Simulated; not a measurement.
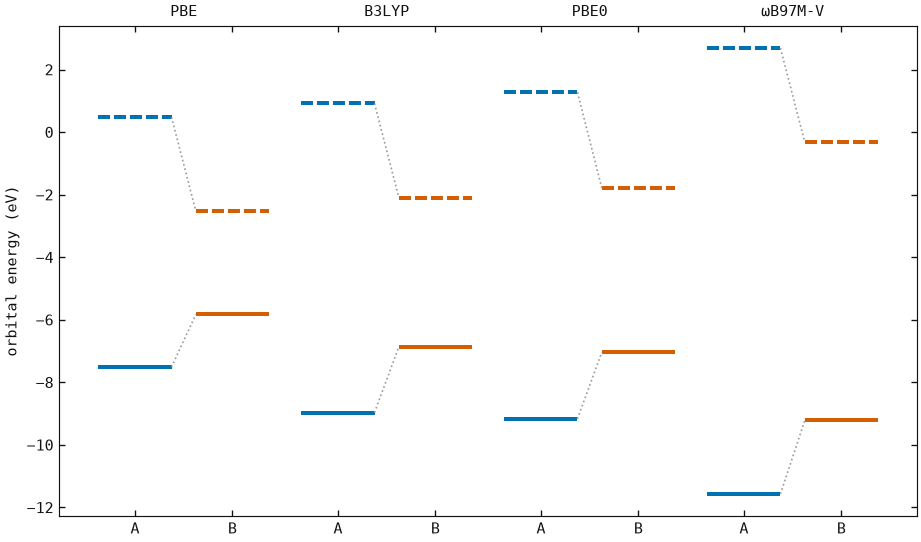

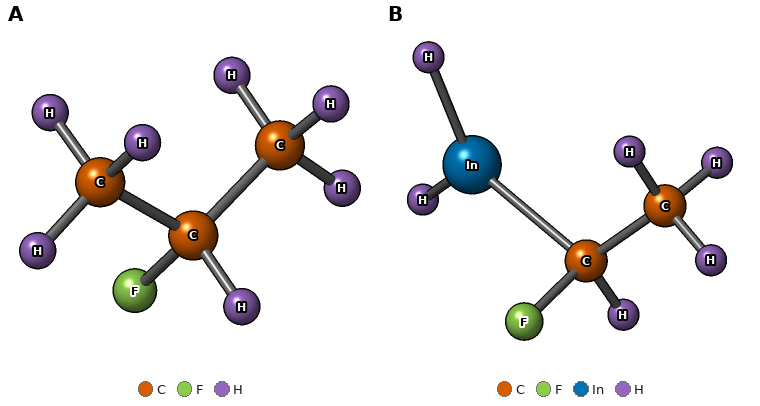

One change: A, C₃H₇F (SMILES CC(C)F), becomes B, C₂H₆FIn (SMILES C[C@@H](F)[InH2]). CH₃ on C is replaced by InH₂. HOMO (solid) and LUMO (dashed) computed in def2-TZVPP at PBE0-D4/def2-TZVP geometries, both minima by their frequencies, gas phase. Empty levels above zero depend strongly on the basis.

Q: What does the change do to HOMO and LUMO?

A: PBE: the HOMO rises by 1.69 eV, the LUMO falls by 3.02 eV, and the separation goes from 7.99 to 3.29 eV. B3LYP: the HOMO rises by 2.10 eV, the LUMO falls by 3.01 eV, and the separation goes from 9.88 to 4.77 eV. PBE0: the HOMO rises by 2.13 eV, the LUMO falls by 3.07 eV, and the separation goes from 10.44 to 5.24 eV. ωB97M-V: the HOMO rises by 2.35 eV, the LUMO falls by 3.01 eV, and the separation goes from 14.25 to 8.89 eV.

Q: Do the functionals agree on the effect?

A: They agree on the direction for both levels; the HOMO shift lies between 1.69 and 2.35 eV and the LUMO shift between −3.07 and −3.01 eV, while the separations themselves differ by up to 6.3 eV between functionals.

Note: core potentials past krypton; spin-orbit coupling is left out, and with In it can shift these values.
